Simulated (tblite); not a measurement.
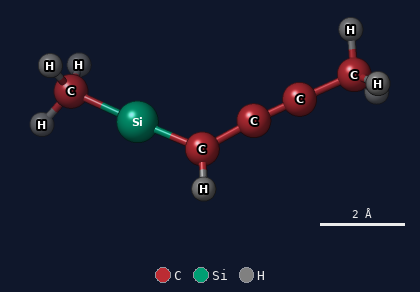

The structure (ball-and-stick view, seen at a tilt). Bond lengths as drawn: C–C 1.21 to 1.44 Å, C–H 1.09 to 1.10 Å and C–Si 1.76 to 1.86 Å.

## Run report: C5H7Si (charge +1), frequency calculation

The run: frequency calculation of C5H7Si, charge +1. Method and program: GFN2-xTB harmonic vibrations, gas phase (tblite 0.8.0).

Input:
```
{"job": {"kind": "ir", "xc": "GFN2-xTB", "basis": "xTB"}, "charge": 1, "multiplicity": 1}
C      3.926453    -0.693937     0.151843
C      2.550487    -0.449713     0.479946
C      1.394842    -0.255628     0.769137
Si    -1.042534     1.110099     0.513036
C      0.048229    -0.111979     1.162883
C     -2.148932     2.396172    -0.259618
H      4.369500     0.194215    -0.296633
H      3.999312    -1.521432    -0.553743
H      4.480531    -0.952301     1.053336
H     -0.296323    -0.782423     1.948194
H     -1.844625     2.593571    -1.293176
H     -2.105777     3.339329     0.297724
H     -3.188290     2.052274    -0.273127
```

The first line tells a small driver script what to run in tblite; the rest is the geometry in Å.

Run on 1 CPU thread, shared host.

Command:
```bash
OMP_NUM_THREADS=1 python <driver script> task.json out
```

The program's output:
```
mode    cm-1     km/mol
  1     -13.6      0.28
  2      19.1      0.05
  3      59.2      8.51
  4      70.0      2.18
  5     192.7     11.30
  6     208.5      8.16
  7     283.2      3.34
  8     325.4      1.33
  9     372.6      6.40
 10     391.4      3.49
 11     685.1      6.54
 12     799.4     86.53
 13     820.7     45.59
 14     832.3     41.32
 15    1000.5     12.95
 16    1006.9     19.39
 17    1046.5     14.20
 18    1143.5     18.18
 19    1302.9      8.07
 20    1316.4     43.89
 21    1360.9     21.58
 22    1361.4     20.86
 23    1382.7     21.86
 24    1419.6     15.36
 25    1422.2     19.51
 26    2316.6    521.11
 27    2946.2     45.96
 28    2953.8     19.63
 29    2961.1     41.01
 30    2966.0     33.16
 31    3007.2      2.19
 32    3016.8      3.56
 33    3019.5      1.04
ZPE 251.359  H(298)-E 278.484  G(298)-E 161.028 kJ/mol  S 393.95 J/(mol K)
```

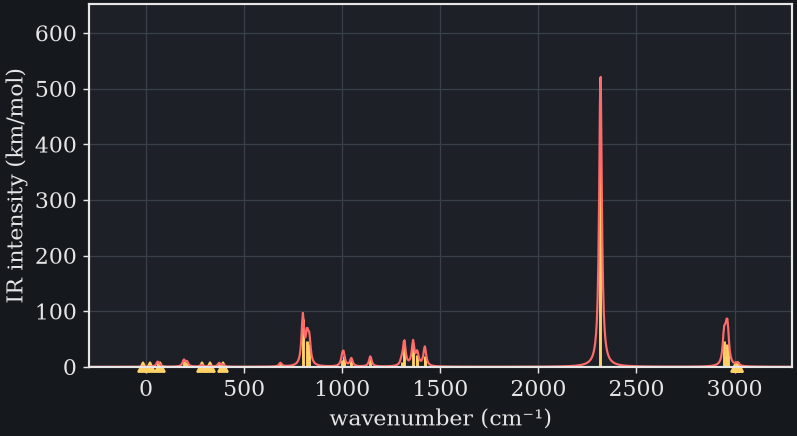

Harmonic infrared spectrum, unscaled: sticks (degenerate modes added up, dark ones marked on the axis) with a Lorentzian envelope of 16 cm⁻¹ full width, scaled to the tallest stick; imaginary modes are drawn at negative wavenumbers. 33 modes from 14i to 3020 cm⁻¹, 1 imaginary beyond 8i (14i cm⁻¹): not a clean minimum; so soft a mode can be a shallow saddle, an incomplete relaxation or noise of the force constants. The strongest line is at 2317 cm⁻¹ (521 km/mol).

Results in brief:

| quantity | value |
| --- | --- |
| outcome | converged |
| total energy | −420.3204 eV |
| zero-point energy | 60.0760 kcal/mol |
| peak memory | 0.43 GiB |

The GFN2-xTB harmonic vibrations run behind this (13 atoms in its input) took 0.33 s of wall time on one thread of Arm Neoverse V2. The machine was shared with other jobs.
